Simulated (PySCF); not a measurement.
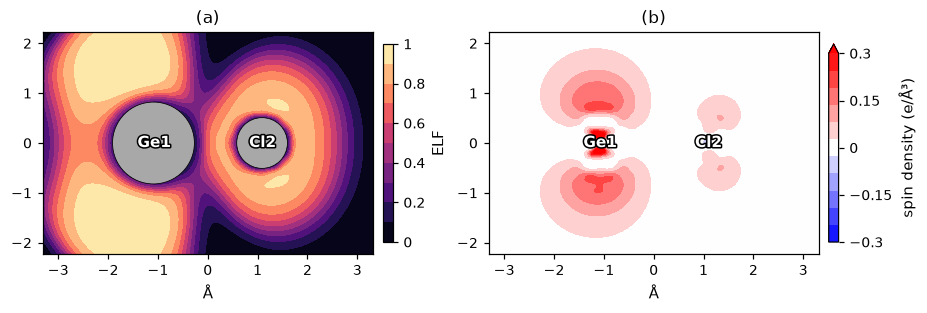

*GeCl (doublet). (a) electron localisation function; (b) spin density on a plane that holds the molecular axis. Grey discs cover the atomic cores in the ELF map.*

Theory: PBE0/def2-TZVPP, non-relativistic Hamiltonian with scalar-relativistic core potentials where named, at a bond length of 2.179 Å (PySCF 2.14.0).

| atom | x (Å) | y (Å) | z (Å) |
| --- | --- | --- | --- |
| Ge | 0.0000 | 0.0000 | -0.6998 |
| Cl | 0.0000 | 0.0000 | 1.4792 |

Interpret the plot.

Answer.
- The plane passes through Ge and Cl nuclei.
- Ge–Cl (2.18 Å): the ELF peaks at about 0.85 in the valence shell of Cl, 0.8 Å from its nucleus, and is about 0.65 at the midpoint.
- The ELF also peaks beside Cl2, away from the bonds: non-bonding electrons, paired or unpaired.
- The unpaired spin (1 electron) lies mostly on Ge1 (about 0.9) and Cl2 (about 0.1), in electrons by Hirshfeld's partition.
